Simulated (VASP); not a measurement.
**Molecular dynamics of C (part 1 of 5)**

- system: C (slab, 18 atoms in the cell)
- method: Kohn-Sham DFT of a periodic cell, PBE, VASP PAW PBE potentials, recommended, no spin polarisation (VASP 6.6.1)

It belongs to a series of runs on one base structure; here: dynamics from the start.

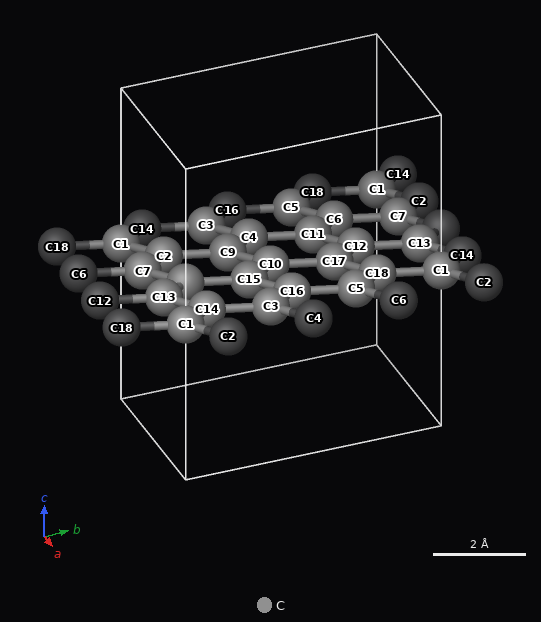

*The input geometry (ball-and-stick view of the cell of the calculation, with the vacuum cut short, seen slightly off an axis; neighbours outside the cell are drawn fainter; atoms are numbered from 1 in the order of the input).*

Near neighbours in the crystal (not all of them lie inside the picture): C has 3 C at 1.42 Å.

## INCAR
```
SYSTEM = C
  PREC = Accurate
  ENCUT = 520
  EDIFF = 1E-5
  ISMEAR = -1
  SIGMA = 0.02
  LREAL = Auto
  LASPH = .True.
  NELM = 100
  ALGO = Fast
  ISIF = 2
  LWAVE = .False.
  LCHARG = .False.
  GGA = PE
  IBRION = 0
  NSW = 40
  POTIM = 1.0
  TEBEG = 900.0
  TEEND = 900.0
  ISYM = 0
  NELMIN = 4
  RANDOM_SEED = 988691 0 0
  MDALGO = 2
  SMASS = 0
```

## KPOINTS
```
regular mesh
0
Gamma
  2 2 1
  0 0 0
```

## POSCAR
```
C
1.0
    7.3980000000      0.0000000000      0.0000000000
   -3.6990000000      6.4068560000      0.0000000000
    0.0000000000      0.0000000000     12.0000000000
C
18
Direct
    0.0000000000      0.0000000000      0.0833333300
    0.2222222200      0.1111111100      0.0833333300
    0.0000000000      0.3333333300      0.0833333300
    0.2222222200      0.4444444400      0.0833333300
    0.0000000000      0.6666666600      0.0833333300
    0.2222222200      0.7777777700      0.0833333300
    0.3333333300      0.0000000000      0.0833333300
    0.5555555600      0.1111111100      0.0833333300
    0.3333333300      0.3333333300      0.0833333300
    0.5555555600      0.4444444400      0.0833333300
    0.3333333300      0.6666666600      0.0833333300
    0.5555555500      0.7777777700      0.0833333300
    0.6666666700      0.0000000000      0.0833333300
    0.8888888900      0.1111111100      0.0833333300
    0.6666666700      0.3333333300      0.0833333300
    0.8888888900      0.4444444400      0.0833333300
    0.6666666700      0.6666666600      0.0833333300
    0.8888888900      0.7777777700      0.0833333300
```

Command:
```bash
cat potpaw_PBE.64/C/POTCAR > POTCAR
mpirun -np 1 vasp_std > vasp.out
```

## OSZICAR
```
N       E                     dE             d eps       ncg     rms          rms(c)
DAV:   1     0.623026905491E+03    0.62303E+03   -0.28956E+04   376   0.123E+03
DAV:   2    -0.757667366704E+02   -0.69879E+03   -0.67954E+03   536   0.294E+02
DAV:   3    -0.174299196741E+03   -0.98532E+02   -0.98160E+02   422   0.117E+02
DAV:   4    -0.176974526068E+03   -0.26753E+01   -0.26647E+01   464   0.244E+01
DAV:   5    -0.177054145908E+03   -0.79620E-01   -0.79527E-01   540   0.363E+00    0.189E+01
RMM:   6    -0.168778478208E+03    0.82757E+01   -0.72052E+00   368   0.106E+01    0.111E+01
RMM:   7    -0.165622022912E+03    0.31565E+01   -0.14869E+01   375   0.153E+01    0.289E+00
RMM:   8    -0.165668372481E+03   -0.46350E-01   -0.10181E+00   368   0.437E+00    0.196E+00
RMM:   9    -0.165586263390E+03    0.82109E-01   -0.19575E-01   368   0.207E+00    0.733E-01
RMM:  10    -0.165577310045E+03    0.89533E-02   -0.11304E-01   375   0.148E+00    0.273E-01
RMM:  11    -0.165564381861E+03    0.12928E-01   -0.73442E-02   368   0.111E+00    0.346E-01
RMM:  12    -0.165565614065E+03   -0.12322E-02   -0.18813E-02   394   0.619E-01    0.386E-01
RMM:  13    -0.165571862535E+03   -0.62485E-02   -0.38131E-03   368   0.277E-01    0.177E-01
RMM:  14    -0.165580967075E+03   -0.91045E-02   -0.66113E-03   368   0.333E-01    0.116E-01
RMM:  15    -0.165582065849E+03   -0.10988E-02   -0.52612E-04   368   0.115E-01    0.613E-02
RMM:  16    -0.165586334086E+03   -0.42682E-02   -0.10323E-03   381   0.871E-02    0.151E-02
RMM:  17    -0.165586413971E+03   -0.79884E-04   -0.10049E-04   294   0.339E-02    0.116E-02
RMM:  18    -0.165586484493E+03   -0.70522E-04   -0.31442E-05   260   0.166E-02    0.784E-03
RMM:  19    -0.165586557096E+03   -0.72603E-04   -0.20209E-05   253   0.147E-02    0.690E-03
RMM:  20    -0.165586562466E+03   -0.53699E-05   -0.32751E-06   190   0.649E-03
      1 T=   900. E= -.16360889E+03 F= -.16558656E+03 E0= -.16557270E+03  EK= 0.19777E+01 SP= 0.00E+00 SK= 0.00E+00
       N       E                     dE             d eps       ncg     rms          rms(c)
DAV:   1    -0.165557077694E+03    0.29479E-01   -0.75668E+00   410   0.143E+01    0.764E-01
RMM:   2    -0.165555519762E+03    0.15579E-02   -0.16759E-01   373   0.194E+00    0.435E-01
RMM:   3    -0.165553689735E+03    0.18300E-02   -0.38780E-02   386   0.898E-01    0.212E-01
RMM:   4    -0.165553902676E+03   -0.21294E-03   -0.11633E-02   396   0.471E-01    0.941E-02
RMM:   5    -0.165553951170E+03   -0.48493E-04   -0.18716E-03   406   0.194E-01    0.557E-02
RMM:   6    -0.165553974285E+03   -0.23116E-04   -0.44074E-04   391   0.915E-02    0.250E-02
RMM:   7    -0.165553980071E+03   -0.57857E-05   -0.97075E-05   352   0.421E-02
      2 T=   881. E= -.16361787E+03 F= -.16555398E+03 E0= -.16554955E+03  EK= 0.19361E+01 SP= -.40E-06 SK= 0.65E-11
       N       E                     dE             d eps       ncg     rms          rms(c)
DAV:   1    -0.165409647359E+03    0.14433E+00   -0.10315E-01   428   0.239E+00    0.370E-01
RMM:   2    -0.165409455303E+03    0.19206E-03   -0.29195E-02   376   0.809E-01    0.162E-01
RMM:   3    -0.165409545171E+03   -0.89868E-04   -0.57797E-03   395   0.320E-01    0.949E-02
RMM:   4    -0.165409630990E+03   -0.85819E-04   -0.11100E-03   419   0.135E-01    0.528E-02
RMM:   5    -0.165409656429E+03   -0.25439E-04   -0.22121E-04   409   0.608E-02    0.140E-02
RMM:   6    -0.165409660617E+03   -0.41879E-05   -0.28334E-05   250   0.234E-02
      3 T=   816. E= -.16361717E+03 F= -.16540966E+03 E0= -.16540897E+03  EK= 0.17935E+01 SP= -.10E-02 SK= 0.42E-04
       N       E                     dE             d eps       ncg     rms          rms(c)
DAV:   1    -0.165162474291E+03    0.24718E+00   -0.12944E-01   434   0.247E+00    0.389E-01
RMM:   2    -0.165160269075E+03    0.22052E-02   -0.24880E-02   375   0.712E-01    0.198E-01
RMM:   3    -0.165160038026E+03    0.23105E-03   -0.73672E-03   379   0.357E-01    0.807E-02
RMM:   4    -0.165160193933E+03   -0.15591E-03   -0.14442E-03   426   0.154E-01    0.329E-02
RMM:   5    -0.165160208500E+03   -0.14567E-04   -0.20971E-04   380   0.669E-02    0.703E-03
RMM:   6    -0.165160214495E+03   -0.59946E-05   -0.51805E-05   290   0.306E-02
      4 T=   706. E= -.16361406E+03 F= -.16516021E+03 E0= -.16516013E+03  EK= 0.15518E+01 SP= -.65E-02 SK= 0.82E-03
       N       E                     dE             d eps       ncg     rms          rms(c)
DAV:   1    -0.164855289698E+03    0.30492E+00   -0.51693E-02   526   0.192E+00    0.140E-01
RMM:   2    -0.164856139623E+03   -0.84992E-03   -0.10429E-02   374   0.507E-01    0.445E-02
RMM:   3    -0.164856299891E+03   -0.16027E-03   -0.16325E-03   407   0.180E-01    0.394E-02
RMM:   4    -0.164856332389E+03   -0.32498E-04   -0.32196E-04   434   0.734E-02    0.285E-02
RMM:   5    -0.164856338093E+03   -0.57041E-05   -0.32741E-05   263   0.253E-02
      5 T=   575. E= -.16361074E+03 F= -.16485634E+03 E0= -.16485633E+03  EK= 0.12626E+01 SP= -.22E-01 SK= 0.53E-02
       N       E                     dE             d eps       ncg     rms          rms(c)
DAV:   1    -0.164557328530E+03    0.29900E+00   -0.30857E-02   448   0.157E+00    0.113E-01
RMM:   2    -0.164557902902E+03   -0.57437E-03   -0.59426E-03   376   0.408E-01    0.237E-02
RMM:   3    -0.164557976669E+03   -0.73767E-04   -0.75979E-04   393   0.137E-01    0.229E-02
RMM:   4    -0.164557992102E+03   -0.15433E-04   -0.17295E-04   394   0.574E-02    0.195E-02
RMM:   5    -0.164557992666E+03   -0.56407E-06   -0.19740E-05   230   0.207E-02
      6 T=   449. E= -.16360798E+03 F= -.16455799E+03 E0= -.16455799E+03  EK= 0.98599E+00 SP= -.56E-01 SK= 0.20E-01
       N       E                     dE             d eps       ncg     rms          rms(c)
DAV:   1    -0.164318310490E+03    0.23968E+00   -0.14808E-02   508   0.125E+00    0.683E-02
RMM:   2    -0.164318616154E+03   -0.30566E-03   -0.31154E-03   382   0.315E-01    0.249E-02
RMM:   3    -0.164318648460E+03   -0.32305E-04   -0.34404E-04   382   0.948E-02    0.252E-02
RMM:   4    -0.164318653939E+03   -0.54798E-05   -0.78709E-05   334   0.415E-02
      7 T=   352. E= -.16360642E+03 F= -.16431865E+03 E0= -.16431865E+03  EK= 0.77353E+00 SP= -.11E+00 SK= 0.52E-01
       N       E                     dE             d eps       ncg     rms          rms(c)
DAV:   1    -0.164171601876E+03    0.14705E+00   -0.10292E-02   474   0.107E+00    0.484E-02
RMM:   2    -0.164171832219E+03   -0.23034E-03   -0.23466E-03   380   0.276E-01    0.227E-02
RMM:   3    -0.164171856401E+03   -0.24182E-04   -0.25126E-04   374   0.857E-02    0.230E-02
RMM:   4    -0.164171860852E+03   -0.44518E-05   -0.66027E-05   325   0.391E-02
      8 T=   299. E= -.16360595E+03 F= -.16417186E+03 E0= -.16417186E+03  EK= 0.65811E+00 SP= -.20E+00 SK= 0.11E+00
       N       E                     dE             d eps       ncg     rms          rms(c)
DAV:   1    -0.164124923967E+03    0.46932E-01   -0.82708E-03   492   0.111E+00    0.510E-02
RMM:   2    -0.164125124722E+03   -0.20076E-03   -0.20399E-03   379   0.255E-01    0.153E-02
RMM:   3    -0.164125147580E+03   -0.22858E-04   -0.22322E-04   374   0.795E-02    0.134E-02
RMM:   4    -0.164125152793E+03   -0.52137E-05   -0.50450E-05   305   0.350E-02
      9 T=   296. E= -.16360657E+03 F= -.16412515E+03 E0= -.16412515E+03  EK= 0.64944E+00 SP= -.32E+00 SK= 0.19E+00
       N       E                     dE             d eps       ncg     rms          rms(c)
DAV:   1    -0.164160906145E+03   -0.35759E-01   -0.98251E-03   510   0.134E+00    0.428E-02
RMM:   2    -0.164161140664E+03   -0.23452E-03   -0.23714E-03   377   0.270E-01    0.205E-02
RMM:   3    -0.164161163072E+03   -0.22408E-04   -0.24235E-04   376   0.829E-02    0.193E-02
RMM:   4    -0.164161166883E+03   -0.38110E-05   -0.57072E-05   315   0.369E-02
     10 T=   335. E= -.16360800E+03 F= -.16416117E+03 E0= -.16416117E+03  EK= 0.73654E+00 SP= -.47E+00 SK= 0.29E+00
       N       E                     dE             d eps       ncg     rms          rms(c)
DAV:   1    -0.164245338761E+03   -0.84176E-01   -0.16875E-02   570   0.164E+00    0.540E-02
RMM:   2    -0.164245640185E+03   -0.30142E-03   -0.30782E-03   375   0.303E-01    0.256E-02
RMM:   3    -0.164245666824E+03   -0.26640E-04   -0.30431E-04   380   0.913E-02    0.229E-02
RMM:   4    -0.164245670191E+03   -0.33665E-05   -0.70865E-05   343   0.399E-02
     11 T=   407. E= -.16360990E+03 F= -.16424567E+03 E0= -.16424567E+03  EK= 0.89393E+00 SP= -.65E+00 SK= 0.39E+00
       N       E                     dE             d eps       ncg     rms          rms(c)
DAV:   1    -0.164337184926E+03   -0.91518E-01   -0.29196E-02   556   0.193E+00    0.663E-02
RMM:   2    -0.164337607479E+03   -0.42255E-03   -0.43111E-03   376   0.345E-01    0.270E-02
RMM:   3    -0.164337646067E+03   -0.38588E-04   -0.43046E-04   377   0.104E-01    0.243E-02
RMM:   4    -0.164337652421E+03   -0.63537E-05   -0.10381E-04   357   0.459E-02    0.166E-02
RMM:   5    -0.164337653291E+03   -0.86991E-06   -0.15751E-05   228   0.192E-02
     12 T=   495. E= -.16361208E+03 F= -.16433765E+03 E0= -.16433765E+03  EK= 0.10887E+01 SP= -.86E+00 SK= 0.50E+00
       N       E                     dE             d eps       ncg     rms          rms(c)
DAV:   1    -0.164397677741E+03   -0.60025E-01   -0.44819E-02   556   0.218E+00    0.816E-02
RMM:   2    -0.164398114771E+03   -0.43703E-03   -0.45426E-03   378   0.359E-01    0.237E-02
RMM:   3    -0.164398141304E+03   -0.26533E-04   -0.32880E-04   368   0.101E-01    0.203E-02
RMM:   4    -0.164398145370E+03   -0.40661E-05   -0.85179E-05   342   0.423E-02
     13 T=   585. E= -.16361428E+03 F= -.16439815E+03 E0= -.16439814E+03  EK= 0.12864E+01 SP= -.11E+01 SK= 0.59E+00
       N       E                     dE             d eps       ncg     rms          rms(c)
DAV:   1    -0.164396717938E+03    0.14234E-02   -0.60827E-02   544   0.236E+00    0.919E-02
RMM:   2    -0.164397089105E+03   -0.37117E-03   -0.47751E-03   376   0.369E-01    0.418E-02
RMM:   3    -0.164397115023E+03   -0.25918E-04   -0.36110E-04   373   0.104E-01    0.348E-02
RMM:   4    -0.164397122401E+03   -0.73785E-05   -0.10919E-04   365   0.451E-02    0.321E-02
RMM:   5    -0.164397120611E+03    0.17899E-05   -0.25690E-05   232   0.220E-02
     14 T=   663. E= -.16361596E+03 F= -.16439712E+03 E0= -.16439665E+03  EK= 0.14571E+01 SP= -.13E+01 SK= 0.66E+00
       N       E                     dE             d eps       ncg     rms          rms(c)
DAV:   1    -0.164333363389E+03    0.63759E-01   -0.20199E-01   550   0.246E+00    0.328E-01
RMM:   2    -0.164331627686E+03    0.17357E-02   -0.99119E-03   375   0.438E-01    0.123E-01
RMM:   3    -0.164331566601E+03    0.61086E-04   -0.14298E-03   387   0.172E-01    0.649E-02
RMM:   4    -0.164331593252E+03   -0.26652E-04   -0.43189E-04   387   0.858E-02    0.360E-02
RMM:   5    -0.164331599450E+03   -0.61973E-05   -0.11051E-04   368   0.429E-02    0.167E-02
RMM:   6    -0.164331604803E+03   -0.53534E-05   -0.22994E-05   226   0.227E-02
     15 T=   729. E= -.16360844E+03 F= -.16433160E+03 E0= -.16432618E+03  EK= 0.16010E+01 SP= -.16E+01 SK= 0.72E+00
       N       E                     dE             d eps       ncg     rms          rms(c)
DAV:   1    -0.164246763895E+03    0.84836E-01   -0.36109E-01   544   0.226E+00    0.619E-01
RMM:   2    -0.164240966830E+03    0.57971E-02   -0.39294E-02   375   0.744E-01    0.251E-01
RMM:   3    -0.164240032370E+03    0.93446E-03   -0.34213E-03   369   0.295E-01    0.130E-01
RMM:   4    -0.164240000288E+03    0.32081E-04   -0.14818E-03   372   0.160E-01    0.616E-02
RMM:   5    -0.164240006296E+03   -0.60079E-05   -0.37271E-04   427   0.770E-02    0.219E-02
RMM:   6    -0.164240013124E+03   -0.68272E-05   -0.63250E-05   345   0.355E-02
     16 T=   786. E= -.16361785E+03 F= -.16424001E+03 E0= -.16423770E+03  EK= 0.17277E+01 SP= -.19E+01 SK= 0.76E+00
       N       E                     dE             d eps       ncg     rms          rms(c)
DAV:   1    -0.164095735673E+03    0.14427E+00   -0.26237E-01   568   0.249E+00    0.617E-01
RMM:   2    -0.164088863235E+03    0.68724E-02   -0.39343E-02   377   0.739E-01    0.322E-01
RMM:   3    -0.164088045887E+03    0.81735E-03   -0.57799E-03   380   0.348E-01    0.175E-01
RMM:   4    -0.164087959615E+03    0.86272E-04   -0.12975E-03   408   0.151E-01    0.938E-02
RMM:   5    -0.164088020881E+03   -0.61266E-04   -0.56886E-04   368   0.101E-01    0.303E-02
RMM:   6    -0.164088013926E+03    0.69547E-05   -0.12972E-04   394   0.477E-02    0.115E-02
RMM:   7    -0.164088021327E+03   -0.74005E-05   -0.26197E-05   242   0.230E-02
     17 T=   832. E= -.16361512E+03 F= -.16408802E+03 E0= -.16408241E+03  EK= 0.18274E+01 SP= -.21E+01 SK= 0.78E+00
       N       E                     dE             d eps       ncg     rms          rms(c)
DAV:   1    -0.163895085463E+03    0.19293E+00   -0.14064E-01   552   0.270E+00    0.556E-01
RMM:   2    -0.163889875058E+03    0.52104E-02   -0.25028E-02   375   0.704E-01    0.279E-01
RMM:   3    -0.163889577886E+03    0.29717E-03   -0.70321E-03   382   0.343E-01    0.130E-01
RMM:   4    -0.163889663908E+03   -0.86022E-04   -0.11911E-03   409   0.147E-01    0.583E-02
RMM:   5    -0.163889714786E+03   -0.50878E-04   -0.37838E-04   371   0.812E-02    0.160E-02
RMM:   6    -0.163889719702E+03   -0.49161E-05   -0.74040E-05   330   0.368E-02
     18 T=   859. E= -.16362155E+03 F= -.16388972E+03 E0= -.16388925E+03  EK= 0.18869E+01 SP= -.24E+01 SK= 0.80E+00
       N       E                     dE             d eps       ncg     rms          rms(c)
DAV:   1    -0.163625912740E+03    0.26380E+00   -0.70708E-02   506   0.269E+00    0.292E-01
RMM:   2    -0.163624479950E+03    0.14328E-02   -0.14934E-02   377   0.554E-01    0.803E-02
RMM:   3    -0.163624673554E+03   -0.19360E-03   -0.23447E-03   406   0.203E-01    0.613E-02
RMM:   4    -0.163624672964E+03    0.58931E-06   -0.23084E-04   380   0.762E-02    0.315E-02
RMM:   5    -0.163624689468E+03   -0.16504E-04   -0.78338E-05   353   0.413E-02    0.718E-03
RMM:   6    -0.163624694250E+03   -0.47815E-05   -0.21784E-05   234   0.208E-02
     19 T=   861. E= -.16362178E+03 F= -.16362469E+03 E0= -.16362469E+03  EK= 0.18931E+01 SP= -.27E+01 SK= 0.80E+00
       N       E                     dE             d eps       ncg     rms          rms(c)
DAV:   1    -0.163325140751E+03    0.29955E+00   -0.60630E-02   522   0.261E+00    0.237E-01
RMM:   2    -0.163324895215E+03    0.24554E-03   -0.13938E-02   373   0.583E-01    0.113E-01
RMM:   3    -0.163324949040E+03   -0.53825E-04   -0.23376E-03   396   0.219E-01    0.657E-02
RMM:   4    -0.163324956683E+03   -0.76423E-05   -0.39740E-04   377   0.921E-02    0.233E-02
RMM:   5    -0.163324975602E+03   -0.18920E-04   -0.12954E-04   375   0.486E-02    0.916E-03
RMM:   6    -0.163324979047E+03   -0.34450E-05   -0.27440E-05   242   0.235E-02
     20 T=   849. E= -.16361951E+03 F= -.16332498E+03 E0= -.16332498E+03  EK= 0.18661E+01 SP= -.30E+01 SK= 0.82E+00
       N       E                     dE             d eps       ncg     rms          rms(c)
DAV:   1    -0.163053780374E+03    0.27120E+00   -0.51135E-02   560   0.244E+00    0.114E-01
RMM:   2    -0.163054698319E+03   -0.91794E-03   -0.10145E-02   374   0.545E-01    0.435E-02
RMM:   3    -0.163054802244E+03   -0.10392E-03   -0.11138E-03   391   0.169E-01    0.368E-02
RMM:   4    -0.163054816864E+03   -0.14620E-04   -0.19002E-04   383   0.690E-02    0.219E-02
RMM:   5    -0.163054826757E+03   -0.98932E-05   -0.44726E-05   299   0.303E-02
     21 T=   850. E= -.16361603E+03 F= -.16305483E+03 E0= -.16305483E+03  EK= 0.18685E+01 SP= -.33E+01 SK= 0.83E+00
       N       E                     dE             d eps       ncg     rms          rms(c)
DAV:   1    -0.162873912968E+03    0.18090E+00   -0.50406E-02   536   0.243E+00    0.112E-01
RMM:   2    -0.162875374752E+03   -0.14618E-02   -0.15048E-02   378   0.584E-01    0.470E-02
RMM:   3    -0.162875610577E+03   -0.23583E-03   -0.24624E-03   407   0.197E-01    0.416E-02
RMM:   4    -0.162875637917E+03   -0.27339E-04   -0.33398E-04   417   0.769E-02    0.305E-02
RMM:   5    -0.162875645805E+03   -0.78880E-05   -0.48994E-05   288   0.290E-02
     22 T=   896. E= -.16361428E+03 F= -.16287565E+03 E0= -.16287565E+03  EK= 0.19681E+01 SP= -.35E+01 SK= 0.84E+00
       N       E                     dE             d eps       ncg     rms          rms(c)
DAV:   1    -0.162806059677E+03    0.69578E-01   -0.58862E-02   520   0.255E+00    0.133E-01
RMM:   2    -0.162807179681E+03   -0.11200E-02   -0.11366E-02   376   0.599E-01    0.425E-02
RMM:   3    -0.162807278005E+03   -0.98324E-04   -0.10883E-03   386   0.181E-01    0.419E-02
RMM:   4    -0.162807302066E+03   -0.24062E-04   -0.29207E-04   423   0.754E-02    0.322E-02
RMM:   5    -0.162807306279E+03   -0.42128E-05   -0.37552E-05   283   0.282E-02
     23 T=  1000. E= -.16361632E+03 F= -.16280731E+03 E0= -.16280731E+03  EK= 0.21980E+01 SP= -.38E+01 SK= 0.82E+00
       N       E                     dE             d eps       ncg     rms          rms(c)
DAV:   1    -0.162810836365E+03   -0.35343E-02   -0.67441E-02   538   0.280E+00    0.162E-01
RMM:   2    -0.162812212606E+03   -0.13762E-02   -0.13897E-02   375   0.674E-01    0.471E-02
RMM:   3    -0.162812316549E+03   -0.10394E-03   -0.11662E-03   384   0.194E-01    0.438E-02
RMM:   4    -0.162812341452E+03   -0.24903E-04   -0.29597E-04   411   0.804E-02    0.326E-02
RMM:   5    -0.162812349509E+03   -0.80567E-05   -0.40537E-05   287   0.295E-02
     24 T=  1152. E= -.16362211E+03 F= -.16281235E+03 E0= -.16281235E+03  EK= 0.25325E+01 SP= -.41E+01 SK= 0.77E+00
       N       E                     dE             d eps       ncg     rms          rms(c)
DAV:   1    -0.162820439025E+03   -0.80976E-02   -0.86486E-02   530   0.308E+00    0.187E-01
RMM:   2    -0.162822150725E+03   -0.17117E-02   -0.17682E-02   376   0.763E-01    0.597E-02
```

The PBE dynamics run behind this (18 atoms in its input) took 40 min of wall time on one MPI rank of Intel Xeon Platinum 8259CL (Skylake/Cascade Lake). The host was shared with other jobs, which can slow a run.
